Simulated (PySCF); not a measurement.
## CH₇ClO₂Si₂: geometry relaxation

System: CH₇ClO₂Si₂.
Method: PBE0-D3(BJ)/def2-SVP geometry optimisation, gas phase (PySCF 2.14.0).

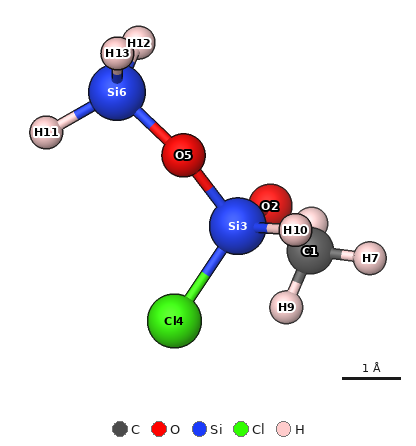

*The input geometry (ball-and-stick view, seen at a tilt; atoms are numbered from 1 in the order of the input).*

Bond lengths as drawn: Cl–Si 2.00 Å, C–H 1.06 to 1.11 Å, C–O 1.38 Å, H–Si 1.45 to 1.47 Å and O–Si 1.61 to 1.62 Å.

Input:
```
{"job": {"xc": "PBE0", "basis": "def2-SVP", "d3": "d3bj", "grid": 1, "shake": 0.01, "kind": "geom"}, "charge": 0, "multiplicity": 1}
C     -2.363820    -0.787080    -0.072220
O     -1.075140    -0.333940     0.132690
Si    -0.280690     0.870050    -0.582590
Cl    -0.348240     0.690680    -2.572410
O      1.258030     0.724050    -0.105790
Si     2.654640    -0.050490     0.187060
H     -3.079500    -0.056990     0.367000
H     -2.480860    -1.728310     0.398910
H     -2.601290    -0.847180    -1.124060
H     -0.687710     2.194870    -0.154300
H      3.109020    -0.631010    -1.065680
H      2.406190    -1.088010     1.195040
H      3.495170     1.026490     0.663540
```

The first line tells a small driver script what to run in PySCF; the rest is the geometry in Å.

Launched with:
```bash
OMP_NUM_THREADS=1 python <driver script> task.json out
```

Log:
```
step   0  E = -1231.03014308  max force = 0.036011
step   1  E = -1231.04068830  max force = 0.004795
step   2  E = -1231.04091098  max force = 0.003242
step   3  E = -1231.04100762  max force = 0.002002
step   4  E = -1231.04107808  max force = 0.002117
step   5  E = -1231.04117230  max force = 0.002471
step   6  E = -1231.04128231  max force = 0.003191
step   7  E = -1231.04136984  max force = 0.003502
step   8  E = -1231.04143599  max force = 0.002055
step   9  E = -1231.04150777  max force = 0.001583
step  10  E = -1231.04153722  max force = 0.001681
step  11  E = -1231.04162125  max force = 0.001737
step  12  E = -1231.04164079  max force = 0.001449
step  13  E = -1231.04168318  max force = 0.001231
step  14  E = -1231.04168962  max force = 0.000472
step  15  E = -1231.04168940  max force = 0.000138
optimisation converged
```

Trajectory as extended XYZ (Å, eV, eV/Å), 16 frames, from step=0 to step=15:
```
13
Properties=species:S:1:pos:R:3:forces:R:3 step=0 energy=-33498.03643
C    -2.3638   -0.7871   -0.0722   -0.5015   1.8518   0.1482
O    -1.0751   -0.3339    0.1327    0.1578  -0.6201   0.3981
Si   -0.2807    0.8700   -0.5826    1.0039   0.4133   0.9477
Cl   -0.3482    0.6907   -2.5724   -0.2725  -0.1043  -1.3910
O     1.2580    0.7240   -0.1058   -0.7843   0.5411  -0.1733
Si    2.6546   -0.0505    0.1871   -0.2051  -0.1168   0.1495
H    -3.0795   -0.0570    0.3670   -0.0639  -0.3668   0.0083
H    -2.4809   -1.7283    0.3989   -0.2746  -1.3693   0.5999
H    -2.6013   -0.8472   -1.1241   -0.1828  -0.2996  -0.8355
H    -0.6877    2.1949   -0.1543   -0.4667   0.5241  -0.0020
H     3.1090   -0.6310   -1.0657    0.4951  -0.3947  -0.5614
H     2.4062   -1.0880    1.1950    0.1689  -0.3881   0.3515
H     3.4952    1.0265    0.6635    0.9255   0.3295   0.3598
13
Properties=species:S:1:pos:R:3:forces:R:3 step=1 energy=-33498.32338
C    -2.4308   -0.7741   -0.0913   -0.0179  -0.1653   0.0559
O    -1.1223   -0.3343    0.1483    0.0527  -0.0205   0.0280
Si   -0.2800    0.8874   -0.5496   -0.0940  -0.1429  -0.2396
Cl   -0.4309    0.6852   -2.6153    0.0152   0.0204   0.2466
O     1.2718    0.7616   -0.0884    0.1885  -0.0191   0.0517
Si    2.7168   -0.0169    0.2022   -0.1419   0.0326  -0.0259
H    -3.1756   -0.0922    0.3506   -0.0239   0.0550   0.0476
H    -2.5596   -1.7682    0.3777    0.0274   0.1914  -0.1250
H    -2.6479   -0.8604   -1.1700    0.0529  -0.0334  -0.0096
H    -0.7967    2.2204   -0.1855   -0.0053   0.0583   0.0007
H     3.2280   -0.6361   -1.0544   -0.0191   0.0082  -0.0144
H     2.5307   -1.0733    1.2378   -0.0226   0.0005  -0.0038
H     3.6932    0.9934    0.6962   -0.0120   0.0147  -0.0123
13
Properties=species:S:1:pos:R:3:forces:R:3 step=2 energy=-33498.32943
C    -2.4189   -0.7738   -0.0930   -0.0499  -0.0028  -0.0383
O    -1.1161   -0.3323    0.1679    0.0649  -0.0236   0.0895
Si   -0.2824    0.8904   -0.5352   -0.0521  -0.0399  -0.1667
Cl   -0.4388    0.6757   -2.5918    0.0039   0.0149   0.1060
O     1.2719    0.7699   -0.0819    0.0758   0.0610   0.0522
Si    2.7080   -0.0193    0.1973   -0.0593  -0.0134  -0.0224
H    -3.1727   -0.0857    0.3292    0.0066  -0.0046  -0.0031
H    -2.5565   -1.7608    0.3743    0.0022   0.0233  -0.0125
H    -2.6048   -0.8713   -1.1766   -0.0066  -0.0088   0.0001
H    -0.8006    2.2283   -0.1794    0.0088  -0.0006   0.0048
H     3.1957   -0.6438   -1.0660    0.0023  -0.0025  -0.0041
H     2.5159   -1.0713    1.2363    0.0011  -0.0022  -0.0011
H     3.6960    0.9865    0.6772    0.0023  -0.0008  -0.0044
13
Properties=species:S:1:pos:R:3:forces:R:3 step=3 energy=-33498.33207
C    -2.4070   -0.7736   -0.0955   -0.0291   0.0478  -0.0531
O    -1.1094   -0.3279    0.1903    0.0141  -0.0342   0.0654
Si   -0.2845    0.8960   -0.5216   -0.0116   0.0125  -0.0651
Cl   -0.4482    0.6723   -2.5699   -0.0020   0.0032  -0.0176
O     1.2732    0.7857   -0.0745   -0.0039   0.1029   0.0467
Si    2.6987   -0.0218    0.1906    0.0142  -0.0543  -0.0187
H    -3.1702   -0.0797    0.2998    0.0062  -0.0108  -0.0121
H    -2.5549   -1.7523    0.3797   -0.0070  -0.0512   0.0384
H    -2.5669   -0.8885   -1.1817   -0.0076   0.0104   0.0048
H    -0.8051    2.2348   -0.1701    0.0078  -0.0142   0.0098
H     3.1632   -0.6539   -1.0781    0.0064  -0.0054   0.0016
H     2.5022   -1.0703    1.2324    0.0085  -0.0020   0.0001
H     3.7055    0.9716    0.6569    0.0040  -0.0046  -0.0002
13
Properties=species:S:1:pos:R:3:forces:R:3 step=4 energy=-33498.33398
C    -2.3937   -0.7743   -0.0965    0.0005   0.0384  -0.0290
O    -1.1021   -0.3202    0.2108   -0.0174  -0.0177   0.0099
Si   -0.2863    0.9063   -0.5107    0.0177   0.0183   0.0344
Cl   -0.4546    0.6762   -2.5541   -0.0062  -0.0069  -0.0825
O     1.2744    0.8078   -0.0668   -0.0401   0.1088   0.0382
Si    2.6869   -0.0264    0.1830    0.0491  -0.0712  -0.0163
H    -3.1669   -0.0762    0.2706    0.0032  -0.0091  -0.0096
H    -2.5490   -1.7454    0.3917   -0.0089  -0.0499   0.0399
H    -2.5290   -0.9075   -1.1837   -0.0099   0.0112   0.0045
H    -0.8112    2.2434   -0.1599    0.0025  -0.0138   0.0065
H     3.1268   -0.6678   -1.0903    0.0022  -0.0044   0.0029
H     2.4838   -1.0714    1.2272    0.0065  -0.0006   0.0001
H     3.7174    0.9481    0.6370    0.0008  -0.0031   0.0010
13
Properties=species:S:1:pos:R:3:forces:R:3 step=5 energy=-33498.33655
C    -2.3718   -0.7766   -0.0965    0.0341   0.0084   0.0303
O    -1.0898   -0.3051    0.2336   -0.0428   0.0128  -0.0798
Si   -0.2864    0.9275   -0.4976    0.0358  -0.0061   0.1271
Cl   -0.4559    0.6909   -2.5384   -0.0081  -0.0138  -0.1066
O     1.2775    0.8463   -0.0539   -0.0595   0.0896   0.0271
Si    2.6660   -0.0366    0.1723    0.0590  -0.0694  -0.0143
H    -3.1589   -0.0762    0.2340   -0.0016  -0.0018  -0.0032
H    -2.5320   -1.7371    0.4129   -0.0059  -0.0196   0.0170
H    -2.4793   -0.9361   -1.1830   -0.0020   0.0067   0.0007
H    -0.8211    2.2599   -0.1458   -0.0030  -0.0058  -0.0014
H     3.0644   -0.6930   -1.1073   -0.0048  -0.0021   0.0023
H     2.4482   -1.0748    1.2203    0.0013   0.0014   0.0003
H     3.7356    0.9035    0.6078   -0.0025  -0.0003   0.0005
13
Properties=species:S:1:pos:R:3:forces:R:3 step=6 energy=-33498.33954
C    -2.3402   -0.7808   -0.0953    0.0581  -0.0216   0.0863
O    -1.0708   -0.2836    0.2512   -0.0470   0.0442  -0.1512
Si   -0.2831    0.9604   -0.4833    0.0308  -0.0434   0.1641
Cl   -0.4470    0.7203   -2.5253   -0.0068  -0.0139  -0.0785
O     1.2830    0.8996   -0.0353   -0.0565   0.0492   0.0143
Si    2.6337   -0.0530    0.1602    0.0446  -0.0464  -0.0098
H    -3.1436   -0.0832    0.1989   -0.0052   0.0063   0.0041
H    -2.4990   -1.7299    0.4381    0.0008   0.0179  -0.0163
H    -2.4220   -0.9688   -1.1792    0.0055  -0.0024  -0.0044
H    -0.8336    2.2848   -0.1290   -0.0074   0.0054  -0.0092
H     2.9692   -0.7319   -1.1259   -0.0104   0.0000   0.0011
H     2.3931   -1.0775    1.2166   -0.0035   0.0033   0.0013
H     3.7567    0.8362    0.5666   -0.0029   0.0013  -0.0018
13
Properties=species:S:1:pos:R:3:forces:R:3 step=7 energy=-33498.34192
C    -2.2813   -0.7909   -0.0935    0.0632  -0.0452   0.1248
O    -1.0330   -0.2495    0.2643   -0.0357   0.0700  -0.1801
Si   -0.2731    1.0182   -0.4622    0.0019  -0.0699   0.1278
Cl   -0.4224    0.7807   -2.5097   -0.0050  -0.0048  -0.0037
O     1.2937    0.9864   -0.0040   -0.0143  -0.0308  -0.0132
Si    2.5712   -0.0802    0.1436    0.0173  -0.0009   0.0078
H    -3.1094   -0.1069    0.1606   -0.0091   0.0124   0.0110
H    -2.4269   -1.7269    0.4690    0.0064   0.0502  -0.0514
H    -2.3344   -1.0137   -1.1723    0.0113  -0.0121  -0.0075
H    -0.8521    2.3277   -0.1020   -0.0135   0.0155  -0.0132
H     2.7859   -0.8015   -1.1452   -0.0133   0.0043  -0.0001
H     2.2974   -1.0685    1.2259   -0.0063   0.0083   0.0040
H     3.7811    0.7175    0.4837   -0.0029   0.0030  -0.0062
13
Properties=species:S:1:pos:R:3:forces:R:3 step=8 energy=-33498.34372
C    -2.2740   -0.7951   -0.0933    0.0397  -0.0353   0.0805
O    -1.0254   -0.2477    0.2477   -0.0202   0.0488  -0.1057
Si   -0.2706    1.0287   -0.4641   -0.0015  -0.0645   0.0431
Cl   -0.4188    0.8046   -2.5158   -0.0007   0.0040   0.0345
O     1.2957    0.9947   -0.0048    0.0130  -0.0400  -0.0097
Si    2.5641   -0.0848    0.1453   -0.0201   0.0212   0.0070
H    -3.1032   -0.1204    0.1815   -0.0051   0.0098   0.0098
H    -2.4032   -1.7380    0.4609    0.0063   0.0412  -0.0412
H    -2.3432   -1.0075   -1.1735    0.0083  -0.0092  -0.0056
H    -0.8552    2.3340   -0.0969   -0.0062   0.0115  -0.0071
H     2.7534   -0.8287   -1.1342   -0.0081   0.0016  -0.0023
H     2.2906   -1.0514    1.2470   -0.0033   0.0074   0.0039
H     3.7865    0.7043    0.4586   -0.0022   0.0036  -0.0073
13
Properties=species:S:1:pos:R:3:forces:R:3 step=9 energy=-33498.34567
C    -2.2591   -0.8040   -0.0960   -0.0152  -0.0034  -0.0163
O    -1.0100   -0.2489    0.2159    0.0119  -0.0039   0.0360
Si   -0.2669    1.0451   -0.4659   -0.0074  -0.0043  -0.0814
Cl   -0.4206    0.8564   -2.5225    0.0060   0.0109   0.0530
O     1.2999    1.0070   -0.0111    0.0340  -0.0298   0.0015
Si    2.5503   -0.0927    0.1490   -0.0414   0.0341   0.0035
H    -3.0877   -0.1494    0.2266    0.0026  -0.0007   0.0029
H    -2.3568   -1.7642    0.4311    0.0019  -0.0001  -0.0029
H    -2.3615   -0.9866   -1.1795   -0.0024   0.0002   0.0013
H    -0.8583    2.3421   -0.0788    0.0012  -0.0002   0.0067
H     2.6802   -0.8966   -1.1011    0.0013  -0.0054  -0.0009
H     2.2900   -0.9996    1.3032    0.0035   0.0031   0.0022
H     3.7970    0.6839    0.3874    0.0040  -0.0005  -0.0057
13
Properties=species:S:1:pos:R:3:forces:R:3 step=10 energy=-33498.34648
C    -2.2501   -0.8087   -0.0995   -0.0257   0.0095  -0.0381
O    -1.0011   -0.2508    0.2054    0.0150  -0.0211   0.0645
Si   -0.2658    1.0527   -0.4648   -0.0073   0.0250  -0.0864
Cl   -0.4257    0.8844   -2.5216    0.0053   0.0082   0.0338
O     1.3026    1.0146   -0.0154    0.0235  -0.0181   0.0030
Si    2.5419   -0.0958    0.1499   -0.0251   0.0219   0.0030
H    -3.0785   -0.1642    0.2438    0.0044  -0.0037   0.0004
H    -2.3356   -1.7776    0.4126    0.0016  -0.0137   0.0096
H    -2.3647   -0.9753   -1.1844   -0.0037   0.0041   0.0028
H    -0.8597    2.3444   -0.0636    0.0014  -0.0057   0.0088
H     2.6347   -0.9375   -1.0786    0.0020  -0.0064   0.0010
H     2.2953   -0.9646    1.3359    0.0044   0.0016   0.0018
H     3.8032    0.6710    0.3385    0.0041  -0.0016  -0.0041
13
Properties=species:S:1:pos:R:3:forces:R:3 step=11 energy=-33498.34876
C    -2.2213   -0.8210   -0.1122   -0.0288   0.0256  -0.0579
O    -0.9739   -0.2550    0.1830    0.0125  -0.0437   0.0893
Si   -0.2635    1.0752   -0.4597    0.0059   0.0682  -0.0445
Cl   -0.4461    0.9643   -2.5148   -0.0007   0.0028  -0.0256
O     1.3113    1.0384   -0.0299   -0.0162   0.0079   0.0005
Si    2.5156   -0.1056    0.1521    0.0214  -0.0160   0.0003
H    -3.0494   -0.2060    0.2818    0.0038  -0.0054  -0.0026
H    -2.2768   -1.8125    0.3578    0.0005  -0.0286   0.0227
H    -2.3630   -0.9427   -1.2000   -0.0054   0.0088   0.0047
H    -0.8639    2.3498   -0.0144   -0.0002  -0.0118   0.0073
H     2.4913   -1.0571   -0.9975    0.0019  -0.0038   0.0071
H     2.3205   -0.8533    1.4266    0.0021  -0.0013   0.0020
H     3.8158    0.6181    0.1856    0.0032  -0.0027  -0.0032
13
Properties=species:S:1:pos:R:3:forces:R:3 step=12 energy=-33498.34929
C    -2.1902   -0.8303   -0.1278   -0.0190   0.0252  -0.0486
O    -0.9445   -0.2579    0.1640    0.0052  -0.0397   0.0745
Si   -0.2604    1.0992   -0.4535    0.0220   0.0672   0.0118
Cl   -0.4754    1.0489   -2.5052   -0.0086   0.0028  -0.0650
O     1.3225    1.0605   -0.0504   -0.0511   0.0180  -0.0020
Si    2.4878   -0.1190    0.1547    0.0531  -0.0406  -0.0022
H    -3.0170   -0.2476    0.3148    0.0009  -0.0043  -0.0029
H    -2.2186   -1.8435    0.2965   -0.0005  -0.0253   0.0194
H    -2.3569   -0.9038   -1.2163   -0.0052   0.0082   0.0051
H    -0.8646    2.3536    0.0413   -0.0013  -0.0113   0.0016
H     2.3292   -1.1814   -0.8815    0.0062   0.0003   0.0036
H     2.3678   -0.7218    1.5124    0.0010   0.0007   0.0041
H     3.8169    0.5356    0.0095   -0.0026  -0.0012   0.0004
13
Properties=species:S:1:pos:R:3:forces:R:3 step=13 energy=-33498.35045
C    -2.2173   -0.8251   -0.1302   -0.0049   0.0166  -0.0246
O    -0.9633   -0.2716    0.1664   -0.0013  -0.0181   0.0322
Si   -0.2666    1.0778   -0.4572    0.0282   0.0219   0.0460
Cl   -0.4858    1.0290   -2.5083   -0.0086  -0.0023  -0.0633
O     1.3160    1.0279   -0.0577   -0.0396   0.0381  -0.0013
Si    2.5176   -0.1107    0.1585    0.0374  -0.0342  -0.0034
H    -3.0355   -0.2371    0.3210   -0.0015  -0.0031  -0.0021
H    -2.2576   -1.8428    0.2832   -0.0022  -0.0147   0.0115
H    -2.3874   -0.8838   -1.2189   -0.0038   0.0041   0.0025
H    -0.8608    2.3368    0.0380    0.0020  -0.0062  -0.0009
H     2.4109   -1.1749   -0.8822   -0.0004  -0.0014   0.0017
H     2.4006   -0.7214    1.5132   -0.0005   0.0003   0.0015
H     3.8259    0.5885    0.0326   -0.0049  -0.0010   0.0001
13
Properties=species:S:1:pos:R:3:forces:R:3 step=14 energy=-33498.35062
C    -2.2183   -0.8218   -0.1281   -0.0013   0.0016  -0.0084
O    -0.9657   -0.2684    0.1767   -0.0012  -0.0030   0.0099
Si   -0.2655    1.0769   -0.4539    0.0115   0.0091   0.0213
Cl   -0.4827    1.0165   -2.5071   -0.0027  -0.0037  -0.0243
O     1.3165    1.0299   -0.0519   -0.0184   0.0068  -0.0009
Si    2.5182   -0.1122    0.1556    0.0148  -0.0127   0.0007
H    -3.0404   -0.2267    0.3064    0.0008   0.0006   0.0005
H    -2.2666   -1.8346    0.2973    0.0000  -0.0015   0.0028
H    -2.3764   -0.8924   -1.2179   -0.0006   0.0018   0.0010
H    -0.8602    2.3384    0.0334    0.0005   0.0001  -0.0009
H     2.4207   -1.1598   -0.9027   -0.0027  -0.0004   0.0009
H     2.3914   -0.7444    1.4996   -0.0008   0.0013  -0.0011
H     3.8258    0.5911    0.0510    0.0002   0.0000  -0.0015
13
Properties=species:S:1:pos:R:3:forces:R:3 step=15 energy=-33498.35062
C    -2.2155   -0.8198   -0.1292    0.0009  -0.0056   0.0026
O    -0.9639   -0.2663    0.1805   -0.0024   0.0071  -0.0029
Si   -0.2643    1.0799   -0.4504    0.0042  -0.0031   0.0042
Cl   -0.4858    1.0204   -2.5045   -0.0005  -0.0019  -0.0019
O     1.3184    1.0319   -0.0520   -0.0037  -0.0066   0.0030
Si    2.5156   -0.1165    0.1541    0.0013   0.0013  -0.0021
H    -3.0391   -0.2256    0.3036   -0.0001   0.0017   0.0014
H    -2.2647   -1.8333    0.2953    0.0002   0.0049  -0.0021
H    -2.3703   -0.8889   -1.2195    0.0007   0.0003   0.0005
H    -0.8583    2.3408    0.0389    0.0010   0.0018  -0.0018
H     2.4019   -1.1719   -0.8947   -0.0019  -0.0009   0.0000
H     2.3965   -0.7366    1.5043   -0.0004   0.0010   0.0000
H     3.8262    0.5783    0.0321    0.0007  -0.0001  -0.0009
```

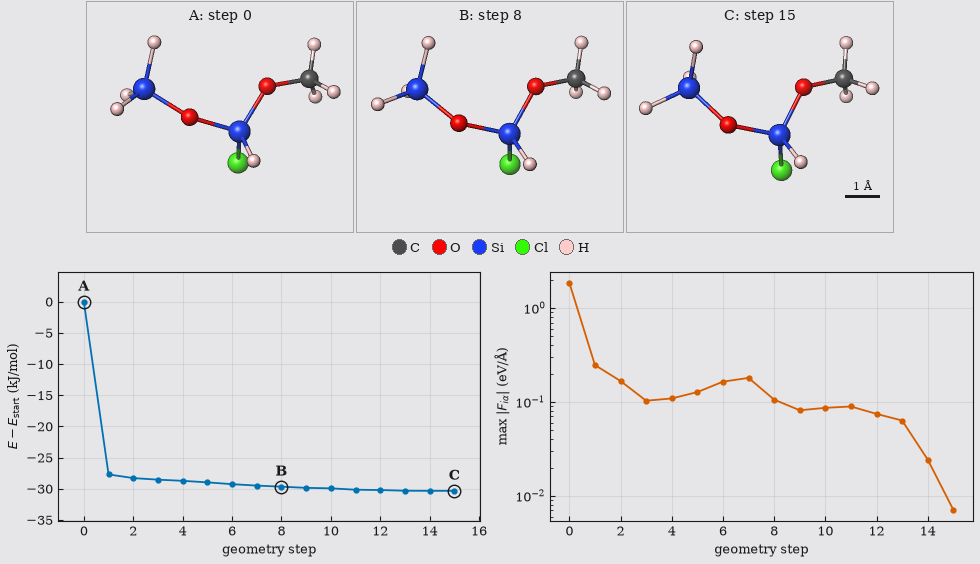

*Frames of the relaxation (ball-and-stick view, seen at a tilt) above the curves, on which the letters mark them (steps are counted from 0).*

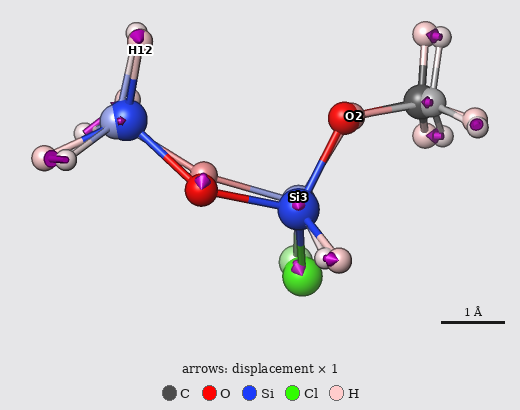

*Start (faint) and end (solid) with the displacements as pink arrows, at true length (ball-and-stick view, seen at a tilt). The two geometries are laid on each other by the best rigid fit.*

After 15 geometry steps the energy has fallen by 30.3 kJ/mol. Largest force component: 1.9 eV/Å at the start, 0.0071 eV/Å at the end. The largest move after the best rigid fit is that of H11, 0.88 Å. Largest moves by element: H 0.88 Å, O 0.34 Å, Cl 0.32 Å, Si 0.23 Å, C 0.20 Å. Among the contacts that change: Si3–Cl4 1.999 → 2.067 Å, O5–Si6 1.624 → 1.672 Å, C1–H8 1.059 → 1.100 Å, Si6–H11 1.454 → 1.492 Å. Among the angles that change: Si3–O5–Si6 156.1° → 138.1°, O5–Si6–H13 101.8° → 107.4°, O5–Si3–H10 105.2° → 109.5°. (Atoms are counted from 1 in the order of the input.)

Results in brief:

```csv
quantity,value
outcome,converged
total energy,−1231.041689 hartree
dipole moment,1.46 D
point group,C1
hardware,"1 CPU thread, shared host"
wall time,2.9 min
peak memory,0.52 GiB
```

Hardware used: one thread of Arm Neoverse N1. The machine was shared with other jobs.
